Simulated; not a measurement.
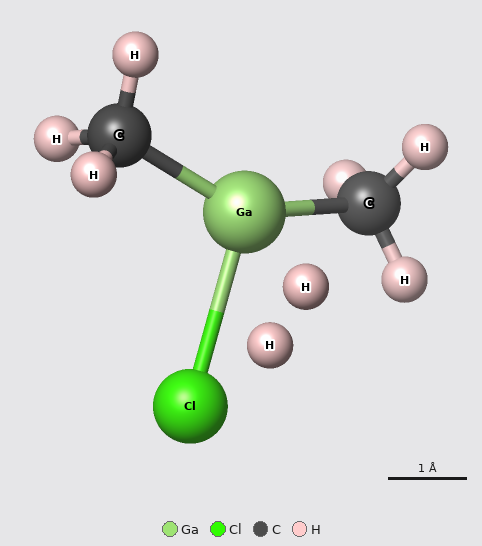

Fig. 1: The input geometry (ball-and-stick view, seen at a tilt). Sticks mark near contacts.

**Run report: C2H8ClGa, geometry relaxation**

C2H8ClGa, computed with RHF/def2-mTZVP.

The input holds or restrains some coordinates. It belongs to a series of runs on one base structure; here: pulled along the bonds that form and break, towards end B.

**Input file**
```yaml
crystal:
  periodic: [false, false, false]
  atoms:
    - { symbol: Ga, position_ang: [-0.038, 0.0331, -0.0012] }
    - { symbol: Cl, position_ang: [-1.0927, -2.3108, 0.4743] }
    - { symbol: C, position_ang: [0.1916, 0.1224, -2.0192] }
    - { symbol: C, position_ang: [-0.3861, 1.1159, 1.6833] }
    - { symbol: H, position_ang: [0.6187, -1.9082, 0.5435] }
    - { symbol: H, position_ang: [1.3903, -1.3089, 0.4911] }
    - { symbol: H, position_ang: [1.0998, 0.66, -2.3011] }
    - { symbol: H, position_ang: [-0.6629, 0.6065, -2.4997] }
    - { symbol: H, position_ang: [0.2613, -0.9057, -2.3838] }
    - { symbol: H, position_ang: [-0.0834, 0.5097, 2.5411] }
    - { symbol: H, position_ang: [0.1574, 2.0621, 1.7013] }
    - { symbol: H, position_ang: [-1.456, 1.3239, 1.7704] }
basis:
  gaussian: { orbitals: def2-mTZVP }
hamiltonian:
  xc: hf
relax:
  f_tol: 0.15
  max_steps: 25
  restrain:
    - { distance: [0, 5], at: 1.53, k: 30.0 }
    - { distance: [4, 1], at: 1.33, k: 30.0 }
    - { distance: [0, 1], at: 3.54, k: 30.0 }
    - { distance: [4, 5], at: 1.92, k: 30.0 }
```

Command:
```bash
dft run input.yaml --threads 2 --pin off --max-ram 3072MiB --backend cpu --events-out ev --progress --plain --runs-dir out
```

**Log**
```
The last accepted step is kept in [file] (removed where the run ends without a failure and the disk answers)
Engine: dft, aarch64-unknown-linux-gnu
Functional definition: HF
  exchange = exact_x
  correlation = 0
1226 factors; integrals over basis functions are off by at most 7.8e-4 eV
mean field evaluation 1: about -67021.8384 eV, gradient 3.5e1 eV
mean field evaluation 2: about -67021.9477 eV, gradient 3.5e1 eV
mean field evaluation 4: about -67025.1521 eV, gradient 4.0e0 eV
mean field evaluation 8: about -67025.1948 eV, gradient 2.2e-1 eV
mean field -67025.19504674 eV, -2463.1304866586 hartree, gradient 2.1e-5 eV, S^2 0.000000; 0 other end points of the search recorded, 0 dependent functions left out
the calculation of the forces begins
reference -67025.19504674 eV, -2463.1304866586 hartree; 34, 34 occupied and 86, 86 virtual orbitals, 1226 factors
relax step   1: F+E_penalty+E_count = -67025.19504674 eV  Δ(F+E_penalty+E_count) = +0.000e0 eV  max|allowed force component| = 2.222e0 eV/Å  E_restraint = 32.54366154 eV  max|allowed force component, restraints' pulls added| = 3.259e1 eV/Å  Δτ_max = 0.0000 Å  (35 SCF iters, accepted)
  distance Ga 0 - H 5 = 2.0207 Å
  distance H 4 - Cl 1 = 1.7595 Å
  distance Ga 0 - Cl 1 = 2.6139 Å
  distance H 4 - H 5 = 0.9784 Å
these checks for a lower state are left out or cut short: starts, cluster_reference, orbital_swaps, neighbouring_geometries, increment
1226 factors; integrals over basis functions are off by at most 6.0e-4 eV
mean field evaluation 16: about -67024.6641 eV, gradient 8.3e-3 eV
mean field -67024.66414343 eV, -2463.1109763220 hartree, gradient 1.3e-5 eV, S^2 0.000000; 0 other end points of the search recorded, 0 dependent functions left out
[... from here on the field's lines of each further geometry are left out, up to the last ...]
relax step   2: F+E_penalty+E_count = -67024.66414343 eV  Δ(F+E_penalty+E_count) = +5.309e-1 eV  max|allowed force component| = 1.803e0 eV/Å  E_restraint = 15.56257406 eV  max|allowed force component, restraints' pulls added| = 2.334e1 eV/Å  Δτ_max = 0.1949 Å  (35 SCF iters, accepted)
relax step   3: F+E_penalty+E_count = -67025.04620668 eV  Δ(F+E_penalty+E_count) = -3.821e-1 eV  max|allowed force component| = 2.555e0 eV/Å  E_restraint = 5.37331025 eV  max|allowed force component, restraints' pulls added| = 1.285e1 eV/Å  Δτ_max = 0.1949 Å  (31 SCF iters, accepted)
relax step   4: F+E_penalty+E_count = -67025.36143336 eV  Δ(F+E_penalty+E_count) = -3.152e-1 eV  max|allowed force component| = 1.015e0 eV/Å  E_restraint = 0.52517291 eV  max|allowed force component, restraints' pulls added| = 4.521e0 eV/Å  Δτ_max = 0.1946 Å  (32 SCF iters, accepted)
relax step   5: F+E_penalty+E_count = -67025.53277180 eV  Δ(F+E_penalty+E_count) = -1.713e-1 eV  max|allowed force component| = 6.720e-1 eV/Å  E_restraint = 0.03239856 eV  max|allowed force component, restraints' pulls added| = 6.663e-1 eV/Å  Δτ_max = 0.1915 Å  (32 SCF iters, accepted)
relax step   6: F+E_penalty+E_count = -67025.63300644 eV  Δ(F+E_penalty+E_count) = -1.002e-1 eV  max|allowed force component| = 7.468e-1 eV/Å  E_restraint = 0.02163830 eV  max|allowed force component, restraints' pulls added| = 3.188e-1 eV/Å  Δτ_max = 0.2000 Å  (32 SCF iters, accepted)
relax step   7: F+E_penalty+E_count = -67025.69882141 eV  Δ(F+E_penalty+E_count) = -6.581e-2 eV  max|allowed force component| = 7.562e-1 eV/Å  E_restraint = 0.01640389 eV  max|allowed force component, restraints' pulls added| = 1.114e-1 eV/Å  Δτ_max = 0.1551 Å  (31 SCF iters, accepted)
relax step   8: F+E_penalty+E_count = -67025.72425815 eV  Δ(F+E_penalty+E_count) = -2.544e-2 eV  max|allowed force component| = 7.559e-1 eV/Å  E_restraint = 0.01773352 eV  max|allowed force component, restraints' pulls added| = 4.264e-1 eV/Å  Δτ_max = 0.1943 Å  (31 SCF iters, accepted)
the calculation of the forces begins
reference -67025.73221849 eV, -2463.1502273563 hartree; 34, 34 occupied and 86, 86 virtual orbitals, 1226 factors
relax step   9: F+E_penalty+E_count = -67025.73221849 eV  Δ(F+E_penalty+E_count) = -7.960e-3 eV  max|allowed force component| = 7.216e-1 eV/Å  E_restraint = 0.01647092 eV  max|allowed force component, restraints' pulls added| = 3.823e-2 eV/Å  Δτ_max = 0.0425 Å  (33 SCF iters, accepted)
```

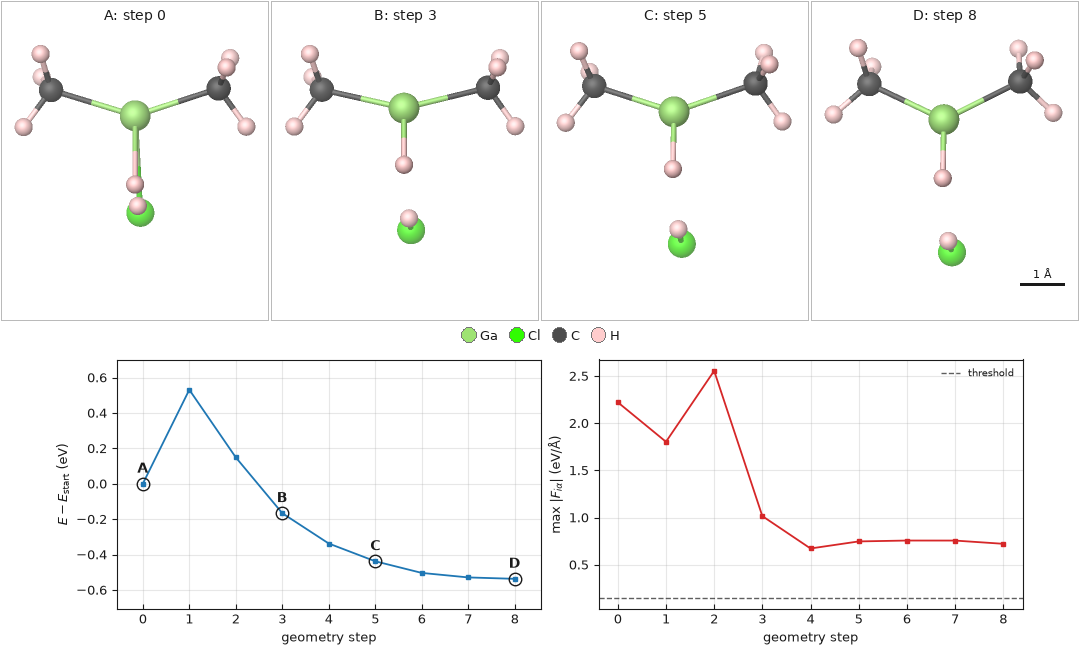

Fig. 2: Frames of the restrained relaxation (ball-and-stick view, seen on its broad side) above the curves, on which the letters mark them (the first geometry is step 0 here and step 1 in the log).

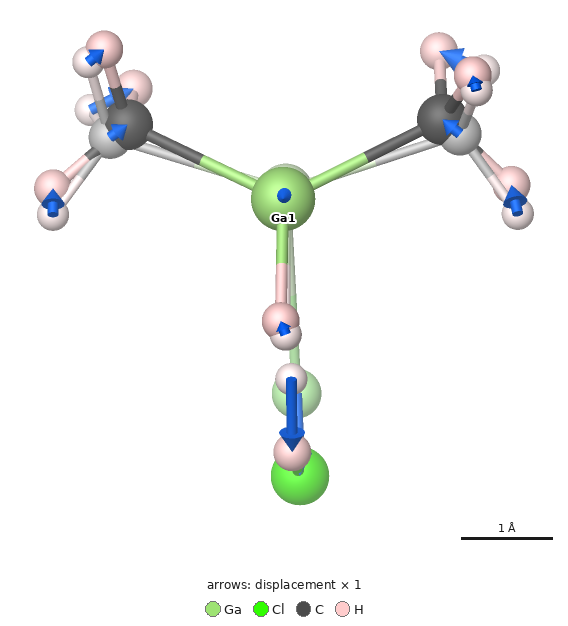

Fig. 3: Start (faint) and end (solid) with the displacements as blue arrows, at true length (ball-and-stick view, seen on its broad side). The two geometries are laid on each other by the best rigid fit. Over 8 geometry steps the energy falls by 0.537 eV. Largest force component: 2.2 eV/Å at the start, 0.72 eV/Å at the end. Cl2 moves most after the best rigid fit: 0.91 Å. By element the largest moves are Cl 0.91 Å, H 0.91 Å, Ga 0.50 Å, C 0.25 Å. Among the contacts that change: Ga1–Cl2 2.614 → 3.542 Å, Ga1–H6 2.021 → 1.554 Å, Cl2–H5 1.759 → 1.308 Å, Ga1–C3 2.033 → 1.990 Å. New bonds form: Cl2–H5 (1.76 → 1.31 Å), Ga1–H6 (2.02 → 1.55 Å). Among the angles that change: C3–Ga1–C4 144.9° → 122.6°, C3–Ga1–H6 101.0° → 118.2°, C4–Ga1–H6 105.8° → 119.1°. (Atoms are counted from 1 in the order of the input.)

```
  distance Ga 0 - H 5 = 1.5536 Å
  distance H 4 - Cl 1 = 1.3076 Å
  distance Ga 0 - Cl 1 = 3.5419 Å
  distance H 4 - H 5 = 1.9259 Å
1226 factors; integrals over basis functions are off by at most 7.5e-4 eV
mean field -67025.73221849 eV, -2463.1502273563 hartree, gradient 2.0e-5 eV, S^2 0.000000; 1 other end points of the search recorded, 0 dependent functions left out
the calculation of the forces begins
reference -67025.73221849 eV, -2463.1502273563 hartree; 34, 34 occupied and 86, 86 virtual orbitals, 1226 factors
Total energy: -67025.73221849 eV, -2463.1502273563 hartree
Atom 0 at     0.453166     0.017032     0.069343 Å, force    -0.386793     0.627113    -0.220915 eV/Å
Atom 1 at    -0.957225    -3.171332     0.693823 Å, force     0.600268     0.157619     0.036980 eV/Å
Atom 2 at     0.184067     0.328471    -1.877870 Å, force     0.017310    -0.016050    -0.019578 eV/Å
Atom 3 at    -0.326079     1.204043     1.463171 Å, force     0.008835     0.003821     0.030194 eV/Å
Atom 4 at     0.275444    -2.738514     0.747558 Å, force    -0.721600    -0.363171    -0.000624 eV/Å
Atom 5 at     1.360736    -1.165982     0.505650 Å, force     0.506931    -0.401283     0.173782 eV/Å
Atom 6 at     1.059044     0.814293    -2.303385 Å, force    -0.012088    -0.013895    -0.000836 eV/Å
Atom 7 at    -0.670340     0.961893    -2.083385 Å, force    -0.004240     0.011153     0.010562 eV/Å
Atom 8 at     0.049157    -0.604378    -2.413502 Å, force     0.006079    -0.000612    -0.016718 eV/Å
Atom 9 at    -0.276661     0.766325     2.452188 Å, force    -0.007450     0.005100     0.018378 eV/Å
Atom 10 at     0.211663     2.148638     1.497480 Å, force    -0.009758    -0.014156    -0.006060 eV/Å
Atom 11 at    -1.362974     1.439510     1.248929 Å, force     0.002505     0.004362    -0.005165 eV/Å
Dipole moment:     0.210853     0.219425    -0.028081 e Å
```

**Trajectory as extended XYZ (Å, eV, eV/Å), 9 frames, from step=1 to step=9**
```
12
Properties=species:S:1:pos:R:3:forces:R:3 step=1 energy=-67025.19505
Ga   -0.0380    0.0331   -0.0012   -0.4469  -0.6871   0.0586
Cl   -1.0927   -2.3108    0.4743   -0.4950   0.6245  -0.2204
C     0.1916    0.1224   -2.0192   -0.0443  -0.1068   0.5268
C    -0.3861    1.1159    1.6833    0.1412  -0.4009  -0.3966
H     0.6187   -1.9082    0.5435    2.2216   1.7387  -0.1165
H     1.3903   -1.3089    0.4911   -1.4401  -1.1493   0.1131
H     1.0998    0.6600   -2.3011   -0.2922  -0.1523   0.1203
H    -0.6629    0.6065   -2.4997    0.2874  -0.1616   0.2226
H     0.2613   -0.9057   -2.3838   -0.0296   0.4154   0.0936
H    -0.0834    0.5097    2.5411   -0.1324   0.2797  -0.2886
H     0.1574    2.0621    1.7013   -0.1434  -0.3080  -0.0474
H    -1.4560    1.3239    1.7704    0.3736  -0.0923  -0.0655
12
Properties=species:S:1:pos:R:3:forces:R:3 step=2 energy=-67024.66414
Ga    0.0999    0.1157   -0.0066    0.5646  -0.9467   0.3135
Cl   -1.1013   -2.4520    0.5082    1.8029   0.6372  -0.0008
C     0.1936    0.1232   -2.0174   -0.3151   0.1771   0.3235
C    -0.3832    1.1151    1.6811   -0.0874  -0.2185  -0.4074
H     0.4479   -2.0021    0.5477   -1.0420   0.3425  -0.1207
H     1.4255   -1.1562    0.4587   -1.3190  -0.0895  -0.0859
H     1.0980    0.6592   -2.3015   -0.1442  -0.1174  -0.0600
H    -0.6609    0.6053   -2.4972    0.2879  -0.1218   0.1803
H     0.2612   -0.9027   -2.3825    0.0190   0.3281   0.1870
H    -0.0841    0.5117    2.5390   -0.0388   0.2114  -0.2849
H     0.1562    2.0604    1.7018   -0.1086  -0.1363   0.0974
H    -1.4528    1.3224    1.7688    0.3807  -0.0661  -0.1420
12
Properties=species:S:1:pos:R:3:forces:R:3 step=3 energy=-67025.04621
Ga    0.2327    0.1862   -0.0087    0.5865  -1.1378   0.4298
Cl   -1.0938   -2.5623    0.5355    2.5546   0.7310   0.0561
C     0.1909    0.1266   -2.0149   -0.2579   0.4043   0.2593
C    -0.3835    1.1143    1.6766   -0.0003  -0.0064  -0.4777
H     0.2910   -2.1171    0.5595   -2.5212  -0.8705  -0.0036
H     1.4431   -1.0068    0.4250   -0.6715   0.6230  -0.1478
H     1.0964    0.6578   -2.3034   -0.0908  -0.1036  -0.2525
H    -0.6590    0.6051   -2.4962    0.1901  -0.0374   0.1145
H     0.2614   -0.8992   -2.3793    0.0358   0.2844   0.2749
H    -0.0842    0.5136    2.5353    0.0111   0.1649  -0.2877
H     0.1547    2.0597    1.7040   -0.1299  -0.0089   0.2557
H    -1.4498    1.3221    1.7665    0.2936  -0.0430  -0.2211
12
Properties=species:S:1:pos:R:3:forces:R:3 step=4 energy=-67025.36143
Ga    0.3797    0.2683   -0.0102   -1.0153  -0.7475   0.1439
Cl   -1.0885   -2.7011    0.5690    0.8835   0.2555   0.0202
C     0.1884    0.1423   -2.0082    0.1032   0.4452   0.2687
C    -0.3792    1.1196    1.6632    0.3149   0.1572  -0.4379
H     0.1560   -2.2557    0.5807   -0.9383  -0.5332   0.0483
H     1.4163   -0.8585    0.3888    0.5911  -0.1329   0.1987
H     1.0962    0.6563   -2.3186   -0.0493  -0.0374  -0.4628
H    -0.6569    0.6098   -2.4950    0.0311   0.0964   0.1038
H     0.2616   -0.8879   -2.3644    0.0143   0.2696   0.3792
H    -0.0828    0.5180    2.5226    0.0335   0.1176  -0.2908
H     0.1517    2.0662    1.7177   -0.1431   0.1594   0.3875
H    -1.4426    1.3226    1.7545    0.1745  -0.0500  -0.3587
12
Properties=species:S:1:pos:R:3:forces:R:3 step=5 energy=-67025.53277
Ga    0.3877    0.2512   -0.0040   -0.6312   0.2098  -0.0940
Cl   -1.0640   -2.8860    0.6121    0.6660   0.3270  -0.0141
C     0.2023    0.2040   -1.9974    0.2675   0.1397   0.0633
C    -0.3505    1.1617    1.6283    0.1945   0.1588  -0.1310
H     0.1178   -2.3146    0.5972   -0.6720  -0.5474   0.0741
H     1.3883   -0.8709    0.4118    0.6293  -0.4899   0.2326
H     1.1056    0.6642   -2.4117   -0.2631  -0.0913  -0.0003
H    -0.6567    0.6618   -2.4654   -0.0348   0.1008   0.0931
H     0.2326   -0.8465   -2.2900   -0.0327   0.2098   0.0703
H    -0.0908    0.5234    2.4705   -0.0548   0.1101  -0.1038
H     0.1492    2.1196    1.7895   -0.1711  -0.1478  -0.0192
H    -1.4215    1.3322    1.6591    0.1023   0.0203  -0.1711
12
Properties=species:S:1:pos:R:3:forces:R:3 step=6 energy=-67025.63301
Ga    0.3767    0.1815    0.0119   -0.4779   0.4613  -0.1603
Cl   -1.0199   -2.9942    0.6423    0.6879   0.2647   0.0178
C     0.1970    0.2525   -1.9813    0.0481   0.0056   0.2561
C    -0.3458    1.1904    1.5886    0.1114  -0.0976  -0.2433
H     0.1904   -2.4874    0.6671   -0.7468  -0.4537   0.0250
H     1.3475   -0.9604    0.4414    0.5712  -0.4731   0.1986
H     1.1003    0.7046   -2.3825   -0.0237   0.0200  -0.0620
H    -0.6537    0.7698   -2.3988   -0.0616   0.0926   0.0684
H     0.1798   -0.7747   -2.3337   -0.0187   0.0584  -0.0333
H    -0.1390    0.5855    2.4642   -0.0531   0.0609   0.0351
H     0.1742    2.1342    1.7181   -0.0212   0.0421  -0.0129
H    -1.4075    1.3981    1.5627   -0.0156   0.0186  -0.0892
12
Properties=species:S:1:pos:R:3:forces:R:3 step=7 energy=-67025.69882
Ga    0.4205    0.1099    0.0378   -0.4694   0.5485  -0.1909
Cl   -1.0044   -3.0650    0.6600    0.6699   0.2244   0.0317
C     0.1922    0.2880   -1.9318    0.0470  -0.0141   0.0950
C    -0.3338    1.1961    1.5288    0.0820  -0.0410  -0.0827
H     0.2175   -2.5923    0.7039   -0.7562  -0.4188   0.0075
H     1.3557   -1.0556    0.4706    0.5509  -0.4506   0.1920
H     1.0732    0.7695   -2.3469   -0.0004   0.0080  -0.0585
H    -0.6751    0.8419   -2.2631   -0.0413   0.0538   0.0620
H     0.1453   -0.7074   -2.3592   -0.0082   0.0136  -0.0809
H    -0.1834    0.6567    2.4553   -0.0451   0.0532   0.0862
H     0.1822    2.1472    1.6169    0.0029   0.0260  -0.0007
H    -1.3899    1.4110    1.4278   -0.0321  -0.0030  -0.0607
12
Properties=species:S:1:pos:R:3:forces:R:3 step=8 energy=-67025.72426
Ga    0.4531    0.0284    0.0651   -0.3606   0.5620  -0.1937
Cl   -0.9692   -3.1597    0.6824    0.6303   0.1569   0.0547
C     0.1906    0.3223   -1.8880   -0.2486  -0.0598  -0.2497
C    -0.3200    1.2044    1.4759   -0.1713  -0.0197   0.2922
H     0.2679   -2.7402    0.7585   -0.7559  -0.3575  -0.0209
H     1.3512   -1.1621    0.5017    0.5187  -0.4035   0.1798
H     1.0514    0.8287   -2.3195   -0.0152  -0.0054   0.0488
H    -0.6850    0.9423   -2.0971    0.2486  -0.2127   0.0347
H     0.0834   -0.6225   -2.4311   -0.0107   0.3160   0.2108
H    -0.2623    0.7625    2.4773   -0.0270   0.1696  -0.4264
H     0.2037    2.1581    1.5088    0.0090  -0.0687   0.0068
H    -1.3647    1.4378    1.2659    0.1826  -0.0771   0.0630
12
Properties=species:S:1:pos:R:3:forces:R:3 step=9 energy=-67025.73222
Ga    0.4532    0.0170    0.0693   -0.3868   0.6271  -0.2209
Cl   -0.9572   -3.1713    0.6938    0.6003   0.1576   0.0370
C     0.1841    0.3285   -1.8779    0.0173  -0.0160  -0.0196
C    -0.3261    1.2040    1.4632    0.0088   0.0038   0.0302
H     0.2754   -2.7385    0.7476   -0.7216  -0.3632  -0.0006
H     1.3607   -1.1660    0.5057    0.5069  -0.4013   0.1738
H     1.0590    0.8143   -2.3034   -0.0121  -0.0139  -0.0008
H    -0.6703    0.9619   -2.0834   -0.0042   0.0112   0.0106
H     0.0492   -0.6044   -2.4135    0.0061  -0.0006  -0.0167
H    -0.2767    0.7663    2.4522   -0.0075   0.0051   0.0184
H     0.2117    2.1486    1.4975   -0.0098  -0.0142  -0.0061
H    -1.3630    1.4395    1.2489    0.0025   0.0044  -0.0052
```

**Key numbers**

| quantity | value |
| --- | --- |
| outcome | converged under the restraints of the input |
| total energy | −67025.7322 eV |
| mean-field energy | −67025.7322 eV |
| largest force (length of the vector) at the end, held atoms and coordinates included | 0.808 eV/Å |
| hardware | 2 threads of Arm Neoverse V1, 24 GiB of memory available, shared host |
| wall time | 23 s (CPU time 42 s) |
| peak memory | 0.28 GiB |
